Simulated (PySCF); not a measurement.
```xyz
20

C     3.5206   -0.0677    0.3226
C     2.2565    0.1839    0.2912
C     1.1518   -0.6777    0.8895
C     0.0753   -1.0074   -0.1514
C    -0.6166    0.2150   -0.6809
C    -0.3952    0.6879   -1.8974
C    -1.5989    0.8695    0.2557
N    -2.5610   -0.1161    0.7382
H     4.1766   -0.8189    0.6978
H     1.8764    1.0770   -0.1938
H     0.7052   -0.1308    1.7227
H     1.5807   -1.6028    1.2772
H     0.5332   -1.5578   -0.9752
H    -0.6728   -1.6419    0.3293
H    -0.8996    1.5642   -2.2705
H     0.3093    0.2234   -2.5669
H    -1.0682    1.2579    1.1322
H    -2.0699    1.7257   -0.2549
H    -3.0891   -0.4921   -0.0431
H    -3.2195    0.3194    1.3746
```

Geometry: GFN2-xTB.

The calculation used UKS B3LYP, pcH-1 on C H N, non-relativistic, mean-field spin-orbit, GIAO in PySCF.

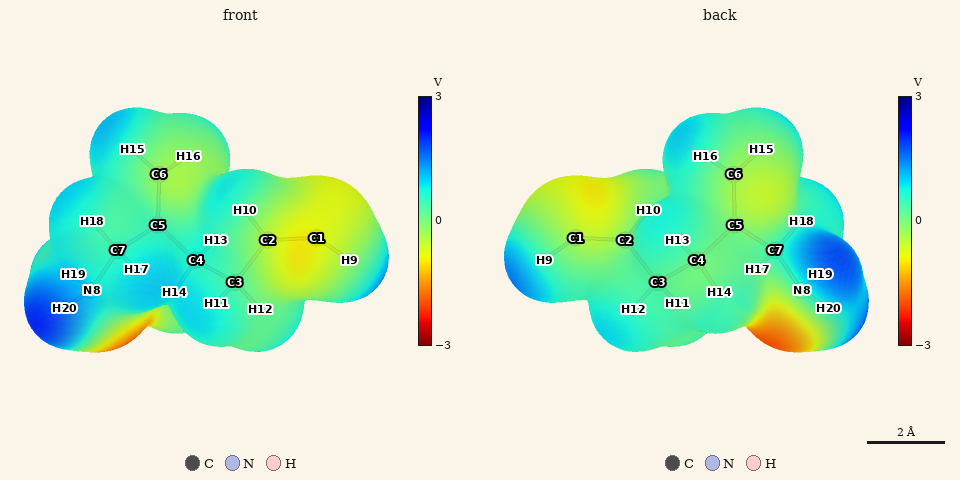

C₇H₁₂N (SMILES [H]/[C]=C\CCC(=C)CN) (doublet). The molecular electrostatic potential painted on the density surface at 0.004 e/bohr³, seen from the front and from behind; the colour scale runs from red (negative) to blue (positive).

Question: Which sites attract a positive test charge, and which a negative one?

Answer: A positive charge is drawn to the negative regions and a negative charge to the positive ones. The most negative region (about −1.8 V) lies over N8, the most positive (about +2.0 V) over H20. N8 is a likely acceptor of a hydrogen bond.

Time and hardware: the PySCF run behind this (20 atoms in its input) took 1.7 min of wall time on one thread of Arm Neoverse V1, with a peak memory of 1.1 GiB. The host was shared with other jobs, which can slow a run.
